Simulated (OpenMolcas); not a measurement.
SnH$_{2}$F: single-point calculation (part 1 of 2)

SnH$_{2}$F, multiplicity 2, SMILES [F][SnH2], computed with CASSCF/ANO-R1, sfX2C (OpenMolcas 26.06).

The geometry comes from this level: PBE0-D4/def2-TZVP.

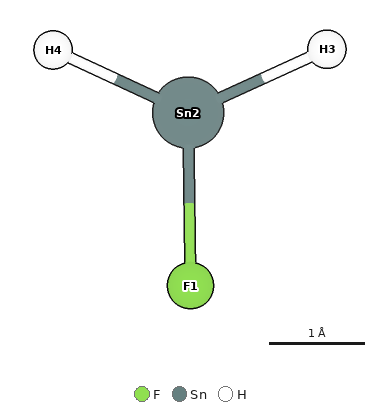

The structure as given in the input (ball-and-stick view, seen on its broad side; atoms are numbered from 1 in the order of the input). Sticks mark near contacts. Bond lengths as drawn: F–Sn 1.93 Å and H–Sn 1.73 Å.

## Key numbers

| quantity | value |
| --- | --- |
| outcome | converged |
| total energy | −6274.540828 hartree |
| CASSCF energy | −6274.540828 hartree |
| basis functions | 67 |
| hardware | 1 thread of Intel Xeon @ 2.50GHz (Skylake/Cascade Lake), 12 GiB of memory available, shared host |
| wall time | 22 s |
| peak memory | 0.46 GiB |

## Notes

Further notes kept with the run: an active orbital turned away from the chosen space.

## Input file
```
&GATEWAY
 Coord = geom.xyz
 Basis = ANO-R0
 Group = NoSym

&SEWARD

&RASSCF
 FileOrb = $CurrDir/step1.RasOrb
 Spin = 2
 Nactel = 3 0 0
 Inactive = 29
 Ras2 = 3
 OrbListing = Nothing
>>> COPY $Project.RunFile RUNFIL1
>>> COPY $Project.RasOrb INPORB

&GATEWAY
 Coord = geom.xyz
 Basis = ANO-R1
 Group = NoSym

&SEWARD
>>> COPY $Project.RunFile RUNFIL2

&EXPBAS

&RASSCF
 FileOrb = $Project.ExpOrb
 Spin = 2
 Nactel = 3 0 0
 Inactive = 29
 Ras2 = 3
 OrbListing = Nothing
 OrbAppear = Compact
```

## File geom.xyz
```
4

F     -1.552600    -0.190000     0.640700
Sn     0.028300    -0.242200    -0.468300
H      1.184100    -1.054400     0.524100
H      0.395700     1.426200    -0.716700
```

Launched with:
```bash
export MOLCAS_MEM=1860
pymolcas step2.inp > step2.log
```

## Output
```
--- Start Module: gateway ---

                                              &GATEWAY

                       available to each process: 1.9 GB of memory, 1 thread

++    Symmetry information:
      ---------------------

                    Character Table for C1

                             E
                    a        1  x, y, xy, Rz, z, xz, Ry, yz, Rx, I
--

++    Basis set information:
      ----------------------

      Basis set label: F.ANO-R...2S1P.

      Electronic valence basis set:
      ------------------
      Associated Effective Charge   9.000000 au
      Associated Actual Charge      9.000000 au
      Nuclear Model: Finite nucleus - Gaussian distribution
        Gaussian exponent, Xi/bohr**(-2):  5.35469E+08

      Shell  nPrim  nBasis  Cartesian Spherical Contaminant
         s      13       2        X
         p       8       1        X

      Basis set label: SN.ANO-R...5S4P2D.

      Electronic valence basis set:
      ------------------
      Associated Effective Charge  50.000000 au
      Associated Actual Charge     50.000000 au
      Nuclear Model: Finite nucleus - Gaussian distribution
        Gaussian exponent, Xi/bohr**(-2):  1.90677E+08

      Shell  nPrim  nBasis  Cartesian Spherical Contaminant
         s      23       5        X
         p      18       4        X
         d      12       2                 X

      Basis set label: H.ANO-R...1S.

      Electronic valence basis set:
      ------------------
      Associated Effective Charge   1.000000 au
      Associated Actual Charge      1.000000 au
      Nuclear Model: Finite nucleus - Gaussian distribution
        Gaussian exponent, Xi/bohr**(-2):  2.12482E+09

      Shell  nPrim  nBasis  Cartesian Spherical Contaminant
         s       7       1        X
--

++    Molecular structure info:
      -------------------------

                    ************************************************
                    **** Cartesian Coordinates / bohr, angstrom ****
                    ************************************************

     Center  Label                x              y              z                     x              y              z
        1      F1              -2.933989      -0.359048       1.210748             -1.552600      -0.190000       0.640700
        2      SN2              0.053479      -0.457692      -0.884959              0.028300      -0.242200      -0.468300
        3      H3               2.237625      -1.992527       0.990405              1.184100      -1.054400       0.524100
        4      H4               0.747765       2.695127      -1.354367              0.395700       1.426200      -0.716700

                    ***************************************
                    *    InterNuclear Distances / bohr    *
                    ***************************************

               1 F1            2 SN2           3 H3            4 H4
    1 F1       0.000000
    2 SN2      3.650573        0.000000
    3 H3       5.427927        3.262392        0.000000
    4 H4       5.427993        3.262307        5.449013        0.000000

                    *******************************************
                    *    InterNuclear Distances / angstrom    *
                    *******************************************

               1 F1            2 SN2           3 H3            4 H4
    1 F1       0.000000
    2 SN2      1.931800        0.000000
    3 H3       2.872335        1.726384        0.000000
    4 H4       2.872370        1.726338        2.883494        0.000000
--

            Nuclear Potential Energy            157.42077082 au

--- Stop Module: gateway /rc=_RC_ALL_IS_WELL_ ---

--- Start Module: seward ---

                                              &SEWARD

                       available to each process: 1.9 GB of memory, 1 thread

               SEWARD will generate:
                  Multipole Moment integrals up to order  2
                  Kinetic Energy integrals
                  Nuclear Attraction integrals (finite nuclei - Gaussian type)
                  One-Electron Hamiltonian integrals
                  Velocity integrals
                  Relativistic X2C integrals
                  Orbital angular momentum around ( -0.3287  -0.4328  -0.5924 )
                  Velocity quadrupole around ( -0.3287  -0.4328  -0.5924 )
                  Atomic mean-field integrals
                  Two-Electron Repulsion integrals

                   Integrals are discarded if absolute value <: 1.00E-14
                   Integral cutoff threshold is set to       <: 1.00E-16

            Nuclear Potential Energy            157.42077082 au

      Basis set specifications :
      Symmetry species         a
      Basis functions           34

--- Stop Module: seward /rc=_RC_ALL_IS_WELL_ ---
--- Module seward spent 4 seconds ---

--- Start Module: rasscf ---

                                              &RASSCF

                       available to each process: 1.9 GB of memory, 1 thread

      Header of the ONEINT file:
      --------------------------

      OrdInt status: non-squared

      Cartesian coordinates in angstrom:
      -----------------------------------------------------
      No.  Label        X            Y            Z
      -----------------------------------------------------
       1   F1        -1.55260000  -0.19000000   0.64070000
       2   SN2        0.02830000  -0.24220000  -0.46830000
       3   H3         1.18410000  -1.05440000   0.52410000
       4   H4         0.39570000   1.42620000  -0.71670000
      -----------------------------------------------------
      Nuclear repulsion energy =  157.42077082

++    Wave function specifications:
      -----------------------------

      Number of closed shell electrons          58
      Number of electrons in active shells       3
      Max number of holes in RAS1 space          0
      Max nr of electrons in RAS3 space          0
      Number of inactive orbitals               29
      Number of active orbitals                  3
      Number of secondary orbitals               2
      Spin quantum number                      0.5
      State symmetry                             1
--

++    Orbital specifications:
      -----------------------

      Symmetry species                           1
                                                 a
      Frozen orbitals                            0
      Inactive orbitals                         29
      Active orbitals                            3
      RAS1 orbitals                              0
      RAS2 orbitals                              3
      RAS3 orbitals                              0
      Secondary orbitals                         2
      Deleted orbitals                           0
      Number of basis functions                 34
--

++    CI expansion specifications:
      ----------------------------

      Number of CSFs                             8
      Number of determinants                     9
      Number of root(s) required                 1
      Root chosen for geometry opt.              1
      CI root used                               1

      highest root included in the CI            1
      max. size of the explicit Hamiltonian      8
--

++    Optimization specifications:
      ----------------------------

      RASSCF algorithm: Conventional
      Maximum number of macro iterations       200
      Maximum number of SX iterations          100
      Threshold for RASSCF energy            1.000E-08
      Threshold for max MO rotation          1.000E-01
      Threshold for max BLB element          1.000E-04
      Level shift parameter                  5.000E-01
      Make Quasi-Newton update
--

      The MO-coefficients are taken from the file:
      step1.RasOrb
      Title: RASSCF canonical orbitals for CASPT2

      Total molecular charge    0.00

      ************************************************************************************************************************
      *                                            Wave function control section                                             *
      ************************************************************************************************************************

                                         RASSCF iterations: Energy and convergence statistics
                                         ----------------------------------------------------

          iter iter root      energy       change     param      element    value   shift minimum  type update hh:mm:ss
 Nr of preliminary CI iterations:   1
      Total energies have been shifted. Add                -6000.00 au
        1   1    4    1  -274.19554949    0.00E+00  -2.13E-01*  26  32 1  4.50E-03*  0.23   0.00    SX    NO    0:00:00
        2   1    4    1  -274.19639771   -8.48E-04*  5.05E-02   30  34 1  3.24E-03*  0.23   0.00    SX    NO    0:00:00
        3   1    4    1  -274.19649549   -9.78E-05*  1.94E-02   30  34 1  1.79E-03*  0.23   0.00    SX    NO    0:00:00
        4   1    4    1  -274.19651511   -1.96E-05*  7.91E-03   30  34 1  9.64E-04*  0.23   0.00    SX    NO    0:00:00
        5   1    4    1  -274.19651959   -4.47E-06*  7.55E-03   30  34 1  5.15E-04*  0.23   1.97    LS   YES    0:00:00
        6   1    3    1  -274.19652102   -1.44E-06*  8.16E-04   29  31 1 -1.21E-04*  0.23   1.02    QN   YES    0:00:00
        7   1    3    1  -274.19652118   -1.55E-07*  7.26E-03   29  31 1 -7.36E-05   0.23   2.50    QN   YES    0:00:00
        8   1    4    1  -274.19652206   -8.84E-07*  2.65E-01*  30  34 1 -1.90E-04*  0.23   2.50    QN   YES    0:00:00
        9   1    7    1  -274.19633130    1.91E-04* -6.01E-02   30  34 1 -9.51E-03*  0.22   0.28    SX   YES    0:00:00
       10   1    7    1  -274.19725353   -9.22E-04* -3.21E-01*  29  31 1  7.33E-03*  0.22   2.50    QN   YES    0:00:00
       11   1    6    1  -274.19952821   -2.27E-03*  6.16E-02   30  34 1 -5.15E-03*  0.23   1.11    QN   YES    0:00:00
       12   1    5    1  -274.19987001   -3.42E-04*  3.59E-02   26  33 1 -3.15E-03*  0.23   1.06    QN   YES    0:00:00
       13   1    5    1  -274.19992955   -5.95E-05*  2.15E-02   30  34 1  1.83E-03*  0.23   1.17    QN   YES    0:00:00
       14   1    5    1  -274.19995867   -2.91E-05*  9.56E-03   30  34 1  8.80E-04*  0.23   1.40    QN   YES    0:00:00
       15   1    4    1  -274.19996607   -7.40E-06*  7.09E-03   27  32 1  3.33E-04*  0.23   1.45    QN   YES    0:00:00
       16   1    5    1  -274.19996814   -2.07E-06*  3.39E-03   27  32 1  3.03E-04*  0.23   1.36    QN   YES    0:00:00
       17   1    4    1  -274.19996860   -4.59E-07* -9.64E-04   27  32 1  1.53E-04*  0.23   1.38    QN   YES    0:00:00
       18   1    4    1  -274.19996872   -1.17E-07*  7.44E-04   29  32 1  3.95E-05   0.23   1.41    QN   YES    0:00:00
       19   1    4    1  -274.19996875   -3.14E-08*  3.93E-04   27  33 1 -2.75E-05   0.23   1.37    QN   YES    0:00:00
       20   1    4    1  -274.19996875   -7.42E-09  -1.36E-04   28  33 1 -1.67E-05   0.23   1.37    QN   YES    0:00:00
      Convergence after 20 iterations
       21   1    4    1  -274.19996876   -1.82E-09  -1.36E-04   28  33 1 -8.49E-06   0.23   1.37    QN   YES    0:00:00

      ************************************************************************************************************************
                                                      Wave function printout:
                       occupation of active orbitals, and spin coupling of open shells (u,d: Spin up or down)
      ************************************************************************************************************************

      Note: transformation to natural orbitals
      has been made, which may change the order of the CSFs.

      printout of CI-coefficients larger than  0.05 for root  1
      energy=   -6274.199969
      conf/sym  111     Coeff  Weight
             1  2u0   0.99491 0.98985
             8  0u2   0.08373 0.00701

      Natural orbitals and occupation numbers for root  1
      sym 1:   1.980875   1.000837   0.018288

      ************************************************************************************************************************
      *                                                    Final results                                                     *
      ************************************************************************************************************************

++    Final optimization conditions:
      ------------------------------

      Average CI energy                           -6274.19996876
      RASSCF energy for state  1                  -6274.19996876
      Super-CI energy                                -0.00000000
      RASSCF energy change                           -0.00000000
      Max change in MO coefficients              -1.153E-04
      Max non-diagonal density matrix element    -1.356E-04
      Maximum BLB matrix element                 -8.492E-06
      (orbital pair  28,  33 in symmetry   1)
      Norm of electronic gradient            1.424E-05
--

      Final state energy(ies):
      ------------------------

::    RASSCF root number  1 Total energy:  -6274.19996876
      Von Neumann Entropy (Root   1) =  0.57548

      Mulliken population analysis for root number:  1
      -----------------------------------------------

++    Molecular charges:
      ------------------

      Mulliken charges per centre
      ---------------------------

                F1      SN2     H3      H4
      Total    9.2761 49.2655  1.2167  1.2417

      N-E     -0.2761  0.7345 -0.2167 -0.2417

      Total electronic charge=   61.000000

      Total            charge=   -0.000000
--

      Expectation values of various properties for root number:  1
      -----------------------------------------------------------

++    Molecular properties:
      ---------------------

      Charge (e):
                      =   -0.0000
      Dipole Moment (debye):
      Origin of the operator (angstrom)=   -0.1739   -0.2290   -0.3135
                   X= -1.0342E+00               Y= -1.2228E+00               Z= -1.4839E+00           Total=  2.1833E+00
      Quadrupole Moment (debye*angstrom):
      Origin of the operator (angstrom)=   -0.1739   -0.2290   -0.3135
                  XX= -4.0595E+01              XY=  1.8181E-01              XZ= -8.1050E-02              YY= -4.0857E+01
                  YZ=  1.8092E+00              ZZ= -3.8056E+01
      In traceless form (debye*angstrom)
                  XX= -1.1382E+00              XY=  2.7272E-01              XZ= -1.2157E-01              YY= -1.5312E+00
                  YZ=  2.7139E+00              ZZ=  2.6694E+00
--

      Mulliken spin population analysis for root number:  1
      ---------------------------------------------------

++    Molecular charges:
      ------------------

      Mulliken spin population per centre
      ---------------------------

                F1      SN2     H3      H4
      Total    0.0912  0.8277  0.0412  0.0399

      Total electronic spin=    1.000000
--

      LoProp population analysis for root number:  1
      -----------------------------------------------

++    LoProp analysis:
      ----------------

++    Static properties:
      ------------------

      LoProp Charges per center

                   F1       SN2      H3       H4
      Nuclear      9.0000  50.0000   1.0000   1.0000
      Electronic  -9.2300 -49.4349  -1.1594  -1.1757

      Total       -0.2300   0.5651  -0.1594  -0.1757
--

      Natural Bond Order analysis for root number:  1
```
